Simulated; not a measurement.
# C4H8O: harmonic frequencies at the relaxed geometry, by script

A script is to give harmonic frequencies at the relaxed geometry; the system is C4H8O. SMILES: C1CCOC1.

All numbers are computed with an electronic-structure code, driven from Python. Level of theory: PBE/def2-SVP.

**1. The structure**

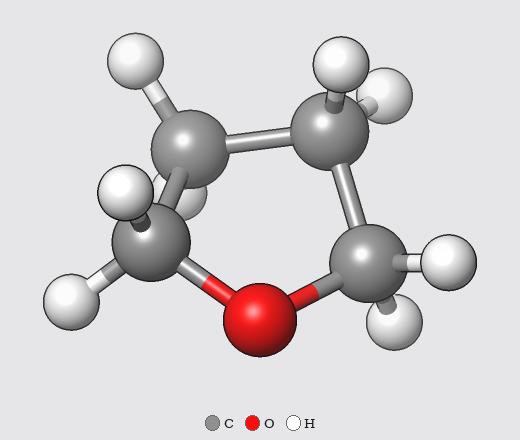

The structure that the script starts from, seen from a chosen angle (carbon grey, oxygen red, hydrogen white).

No structure file is read: the coordinates are typed or built in the script.

**2. The script**

Input file freq_c4h8o.py:

```python
# -*- coding: utf-8 -*-
'''Harmonic frequencies of C4H8O at its relaxed geometry.'''

import itertools

import dft as az
from ase.data import atomic_numbers, covalent_radii
import numpy as np
from rdkit import Chem
from rdkit.Chem import AllChem

# a force-field geometry from the SMILES
rd = Chem.AddHs(Chem.MolFromSmiles('C1CCOC1'))
AllChem.EmbedMolecule(rd, randomSeed=43)
AllChem.UFFOptimizeMolecule(rd)
geometry = az.Crystal.molecule()
for atom, xyz in zip(rd.GetAtoms(), rd.GetConformer().GetPositions()):
    geometry = geometry.atom(atom.GetSymbol(), xyz.round(5).tolist())

setup = (
    geometry.calculation()
    .basis(gaussian='def2-SVP')  # the orbital basis, by name
    .functional('pbe')
)
symbols = [site.symbol for site in geometry.cartesian_sites]
start = np.array([site.position_ang for site in geometry.cartesian_sites], dtype=float)
report = setup.relax(force_tolerance=0.003).run(threads=1, backend='cpu').report
end = np.array(report['positions_ang'])

# pairs closer than 1.2 times the sum of covalent radii, before or after
radius = [covalent_radii[atomic_numbers[s]] for s in symbols]
span = lambda where, i, j: np.linalg.norm(where[i] - where[j])
bonded = [(i, j) for i, j in itertools.combinations(range(len(symbols)), 2) if min(span(start, i, j), span(end, i, j)) < 1.2 * (radius[i] + radius[j])]
print('pair        before    after (A)')
for i, j in bonded:
    print(f'{symbols[i]}{i}-{symbols[j]}{j}'.ljust(10), f'{span(start, i, j):8.4f} {span(end, i, j):8.4f}')

# frequencies need a stationary point, so they are taken at the relaxed geometry
minimum = az.Crystal.molecule()
for symbol, place in zip(symbols, end):
    minimum = minimum.atom(symbol, place.tolist())
vibrating = (
    minimum.calculation()
    .basis(gaussian='def2-SVP')  # the orbital basis, by name
    .functional('pbe')
    .phonons(temperatures=(200, 600, 100))
)
vib = vibrating.run(threads=1, backend='cpu').report['vibrations']
sums = vib['harmonic_sums']
modes = [m['omega_inv_cm'] for m in sums['modes_at_gamma'] if m['rigid_motion'] == 'no']
for number, w in enumerate(modes, start=1):
    print(f'mode {number:2d} {w:9.1f} 1/cm {w / 8065.544 * 1000:8.2f} meV')
print('imaginary modes:', sum(w < 0 for w in modes), ' zero-point energy:', round(sums['zero_point_energy_ev'], 4), 'eV')
print('T (K)   F_vib (eV)   S_vib (meV/K)   C_vib (meV/K)')
for row in zip(sums['temperatures_k'], sums['vibrational_free_energy_ev'], vib['entropy_ev_per_k'], vib['heat_capacity_ev_per_k']):
    print(f'{row[0]:6.1f} {row[1]:11.4f} {1000 * row[2]:13.4f} {1000 * row[3]:15.4f}')
```

**3. Running it**

Run with:

```bash
$ python freq_c4h8o.py
```

Log:

```text
pair        before    after (A)
C0-C1        1.4954   1.5351
C0-C4        1.5144   1.5338
C0-H5        1.1127   1.1107
C0-H6        1.1118   1.1080
C1-C2        1.5144   1.5338
C1-H7        1.1127   1.1107
C1-H8        1.1118   1.1080
C2-O3        1.4096   1.4288
C2-H9        1.1118   1.1181
C2-H10       1.1109   1.1120
O3-C4        1.4096   1.4288
C4-H11       1.1109   1.1120
C4-H12       1.1117   1.1181
mode  1      64.0 1/cm     7.94 meV
mode  2     263.0 1/cm    32.60 meV
mode  3     560.5 1/cm    69.49 meV
mode  4     660.7 1/cm    81.92 meV
mode  5     825.5 1/cm   102.35 meV
mode  6     861.4 1/cm   106.80 meV
mode  7     886.5 1/cm   109.92 meV
mode  8     906.1 1/cm   112.34 meV
mode  9     918.9 1/cm   113.92 meV
mode 10     939.7 1/cm   116.50 meV
mode 11    1008.7 1/cm   125.06 meV
mode 12    1083.4 1/cm   134.33 meV
mode 13    1127.3 1/cm   139.77 meV
mode 14    1142.0 1/cm   141.59 meV
mode 15    1153.4 1/cm   143.01 meV
mode 16    1208.5 1/cm   149.84 meV
mode 17    1213.6 1/cm   150.46 meV
mode 18    1255.0 1/cm   155.60 meV
mode 19    1288.5 1/cm   159.75 meV
mode 20    1312.1 1/cm   162.68 meV
mode 21    1345.3 1/cm   166.80 meV
mode 22    1406.4 1/cm   174.37 meV
mode 23    1418.9 1/cm   175.92 meV
mode 24    1447.9 1/cm   179.52 meV
mode 25    1462.8 1/cm   181.36 meV
mode 26    2900.4 1/cm   359.61 meV
mode 27    2908.2 1/cm   360.57 meV
mode 28    2981.6 1/cm   369.67 meV
mode 29    2982.5 1/cm   369.78 meV
mode 30    2994.8 1/cm   371.31 meV
mode 31    2995.1 1/cm   371.35 meV
mode 32    3051.9 1/cm   378.38 meV
mode 33    3058.4 1/cm   379.19 meV
imaginary modes: 0  zero-point energy: 3.0769 eV
T (K)   F_vib (eV)   S_vib (meV/K)   C_vib (meV/K)
 200.0      3.0562        0.2176          0.2440
 300.0      3.0275        0.3631          0.5090
 400.0      2.9821        0.5524          0.8213
 500.0      2.9162        0.7668          1.1038
 600.0      2.8284        0.9896          1.3395
```

It took 60 s on 1 thread of AMD EPYC 9R45 (Zen 5), shared host; peak memory 0.28 GiB.

**4. The runs side by side**

The 2 runs, in the order started:

```csv
run,kind of run,energy from run 2 (eV),SCF cycles in all,CPU time (s)
1,relaxation,0.0000,85,15
2,phonons,0.0000,272,45
```

**5. How the relaxation of run 1 went**

Step by step:

```csv
step,E - E(step 1) (eV),largest force component (eV/Å)
1,0.0000,0.9527
2,-0.1304,0.3517
3,-0.1468,0.1277
4,-0.1472,0.2036
5,-0.1533,0.0637
6,-0.1536,0.0193
7,-0.1536,0.0037
8,-0.1536,0.0008
```

Step 1 is the start.

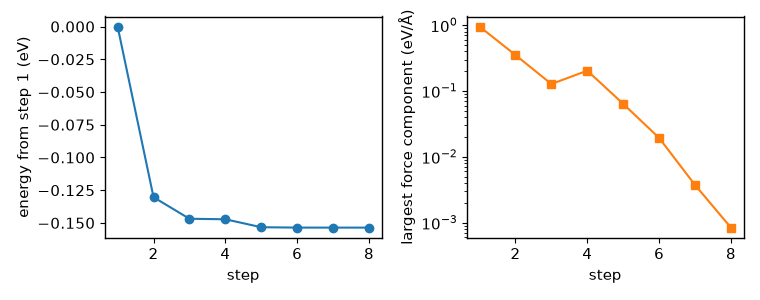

Energy and largest force along the relaxation.

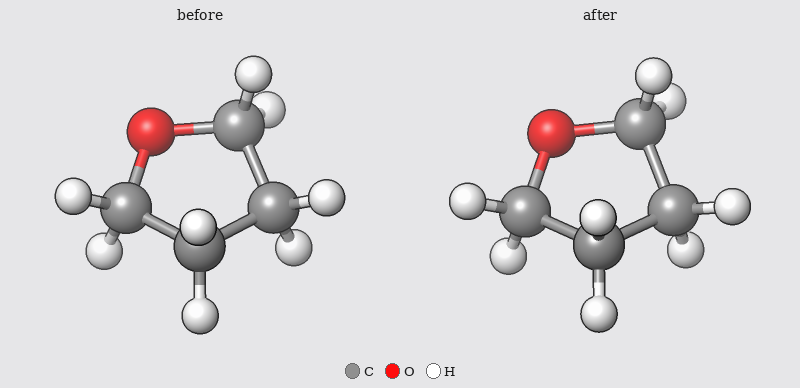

Before and after, at one scale.

Before: Bond lengths: C1–C2 1.495 Å, C2–C3 1.514 Å, C3–O4 1.410 Å, C1–C5 1.514 Å, O4–C5 1.410 Å, C1–H6 1.113 Å, C1–H7 1.112 Å, C2–H8 1.113 Å, C2–H9 1.112 Å, C3–H10 1.112 Å, C3–H11 1.111 Å, C5–H12 1.111 Å, C5–H13 1.112 Å. Angles (14 of 25 angles, heavy atoms first): C1–C2–C3 102.9°, C2–C1–C5 102.9°, C2–C3–O4 109.4°, C3–O4–C5 107.7°, C1–C5–O4 109.4°, C1–C2–H8 110.0°, C1–C2–H9 111.9°, C3–C2–H8 110.0°, C3–C2–H9 111.9°, C2–C1–H6 110.0°, C2–C1–H7 111.9°, C5–C1–H6 110.0°, C5–C1–H7 111.9°, C2–C3–H10 109.9°.

After: Bond lengths: C1–C2 1.535 Å, C2–C3 1.534 Å, C3–O4 1.429 Å, C1–C5 1.534 Å, O4–C5 1.429 Å, C1–H6 1.111 Å, C1–H7 1.108 Å, C2–H8 1.111 Å, C2–H9 1.108 Å, C3–H10 1.118 Å, C3–H11 1.112 Å, C5–H12 1.112 Å, C5–H13 1.118 Å. Angles (14 of 25 angles, heavy atoms first): C1–C2–C3 101.2°, C2–C1–C5 101.2°, C2–C3–O4 106.3°, C3–O4–C5 110.0°, C1–C5–O4 106.3°, C1–C2–H8 110.3°, C1–C2–H9 113.8°, C3–C2–H8 110.5°, C3–C2–H9 113.2°, C2–C1–H6 110.3°, C2–C1–H7 113.8°, C5–C1–H6 110.5°, C5–C1–H7 113.2°, C2–C3–H10 110.8°.

**6. Harmonic frequencies**

Frequencies (cm⁻¹; negative: imaginary): 64, 263, 561, 661, 825, 861, 887, 906, 919, 940, 1009, 1083, 1127, 1142, 1153, 1209, 1214, 1255, 1288, 1312, 1345, 1406, 1419, 1448, 1463, 2900, 2908, 2982, 2982, 2995, 2995, 3052, 3058.

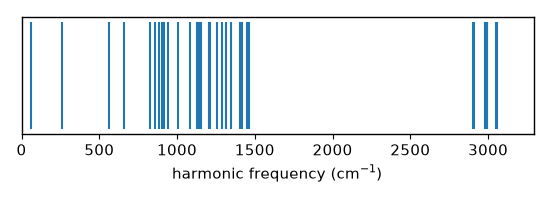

The harmonic frequencies as lines of equal height (no intensities).

**7. Summary of results**

| quantity | value |
| --- | --- |
| runs compared | 2 |
| moves of the relaxation of run 1 | 7 |
| energy gained in run 1 | 0.154 eV |
| last largest force component of run 1 | 0.0008 eV/Å |
| highest frequency | 3058 cm⁻¹ |
| imaginary modes | 0 |
| zero-point energy | 3.077 eV |

Run 1: The relaxation took 7 moves; the largest shift is 0.238 Å. All frequencies are real, so the geometry is a minimum. The values are harmonic; measured fundamentals also hold anharmonic shifts, mostly downward for stretches. The frequencies are harmonic and unscaled, in a modest basis.
